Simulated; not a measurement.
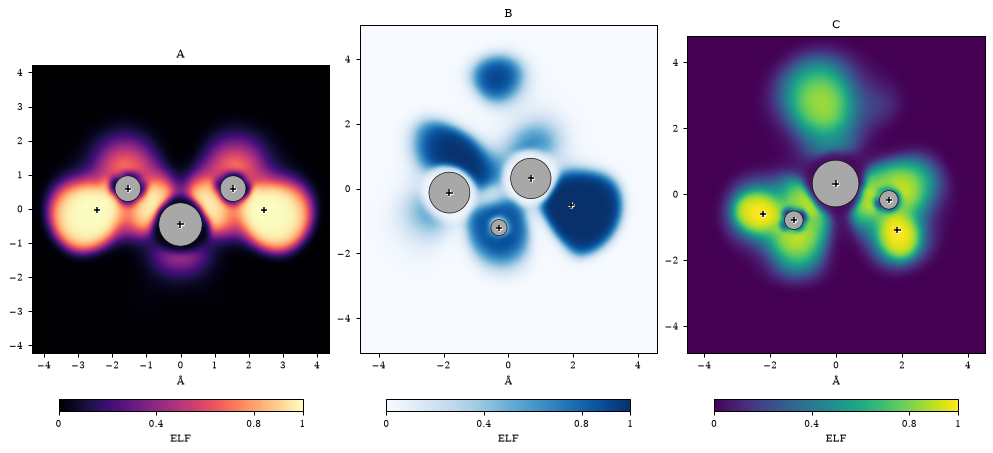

The ELF of 3 systems, each on a plane through atoms (crosses mark nuclei in the plane; grey discs cover the cores).

Computed with RKS PBE0-D4/def2-TZVPP.

System 1: AlFH₄O₂S, the plane of atoms Al1, O3 and H8. A transition-state structure; geometry: PBE0-D4/def2-TZVP.

| atom | x (Å) | y (Å) | z (Å) |
| --- | --- | --- | --- |
| Al | -0.2633 | -0.2080 | -0.1721 |
| S | 1.8234 | 0.7874 | -0.1223 |
| O | -0.3893 | -1.7949 | -0.7326 |
| O | -1.4849 | 0.9269 | -0.4468 |
| H | 0.9933 | 0.2720 | 1.3843 |
| F | 0.0986 | -0.2177 | 1.6981 |
| H | 1.2783 | 2.0167 | -0.1045 |
| H | 0.2541 | -2.4907 | -0.6289 |
| H | -2.3101 | 0.7082 | -0.8751 |

System 2: C₃H₁₀Si···HF, the plane of atoms Si1, C5 and H14. The reactant side of a reaction path; geometry: PBE0-D4/def2-TZVP; a saddle point, not a minimum.

```yaml
atoms:
  - { symbol: Si, position_ang: [0.1988, -0.1598, 0.0388] }
  - { symbol: H, position_ang: [1.5001, 0.5776, 0.2606] }
  - { symbol: C, position_ang: [0.5954, -1.9811, 0.1683] }
  - { symbol: C, position_ang: [-0.4212, 0.2962, -1.6622] }
  - { symbol: C, position_ang: [-0.9906, 0.3881, 1.3695] }
  - { symbol: H, position_ang: [1.3513, 2.1926, 0.2074] }
  - { symbol: F, position_ang: [1.1269, 3.0953, 0.1465] }
  - { symbol: H, position_ang: [1.3270, -2.2808, -0.5856] }
  - { symbol: H, position_ang: [1.0020, -2.2282, 1.1517] }
  - { symbol: H, position_ang: [-0.3068, -2.5807, 0.0177] }
  - { symbol: H, position_ang: [-0.5792, 1.3744, -1.7414] }
  - { symbol: H, position_ang: [0.2911, 0.0008, -2.4362] }
  - { symbol: H, position_ang: [-1.3720, -0.2016, -1.8724] }
  - { symbol: H, position_ang: [-0.6103, 0.1468, 2.3650] }
  - { symbol: H, position_ang: [-1.9582, -0.1071, 1.2500] }
  - { symbol: H, position_ang: [-1.1546, 1.4674, 1.3225] }
```

System 3: FH₇Si₃, the plane of atoms Si1, F3 and Si2. A transition-state structure; geometry: PBE0-D4/def2-TZVP.

```json
{"atom": "Si", "x (Å)": "-1.0426", "y (Å)": "0.0152", "z (Å)": "-0.3898"}
{"atom": "Si", "x (Å)": "0.9507", "y (Å)": "1.5995", "z (Å)": "-0.2179"}
{"atom": "F", "x (Å)": "-0.1107", "y (Å)": "0.9565", "z (Å)": "-1.6237"}
{"atom": "H", "x (Å)": "0.8540", "y (Å)": "3.0684", "z (Å)": "-0.5158"}
{"atom": "H", "x (Å)": "2.2981", "y (Å)": "1.2702", "z (Å)": "-0.7914"}
{"atom": "H", "x (Å)": "-1.9820", "y (Å)": "0.9186", "z (Å)": "0.3161"}
{"atom": "H", "x (Å)": "-1.8004", "y (Å)": "-0.6420", "z (Å)": "-1.4970"}
{"atom": "Si", "x (Å)": "0.0165", "y (Å)": "-1.5544", "z (Å)": "0.9613"}
{"atom": "H", "x (Å)": "-0.7130", "y (Å)": "-2.8528", "z (Å)": "1.0655"}
{"atom": "H", "x (Å)": "0.1701", "y (Å)": "-0.9521", "z (Å)": "2.3102"}
{"atom": "H", "x (Å)": "1.3594", "y (Å)": "-1.8271", "z (Å)": "0.3824"}
```

Which map belongs to which system?

Answer. Panel A is system 2, C₃H₁₀Si···HF: the plane holds Si, C and H. C–Si (1.87 Å): the ELF peaks at about 0.95 between the atoms, as expected for localised, covalent bonding. Panel B is system 3, FH₇Si₃: the plane holds Si, F and H. Si–F (1.81 Å): the ELF peaks at about 0.85 in the valence shell of F, 0.5 Å from its nucleus, and is about 0.55 at the midpoint. Panel C is system 1, AlFH₄O₂S: the plane holds Al, O and H. Al–O (1.69 Å): the ELF peaks at about 0.90 in the valence shell of O, 0.7 Å from its nucleus, and is about 0.45 at the midpoint.

Timing: 3 timed runs behind this (PBE0-D4/def2-TZVPP; inputs of 9 to 16 atoms) needed 2.6 to 4.1 s of wall time each, on 4 to 8 threads of Arm Neoverse V1 or Arm Neoverse V2. Launch command of the longest: `dft run in.yaml --threads 4 --pin off --events-out ev --progress --plain --max-ram 9574MiB`. The hosts were shared with other jobs. The program was a development build.
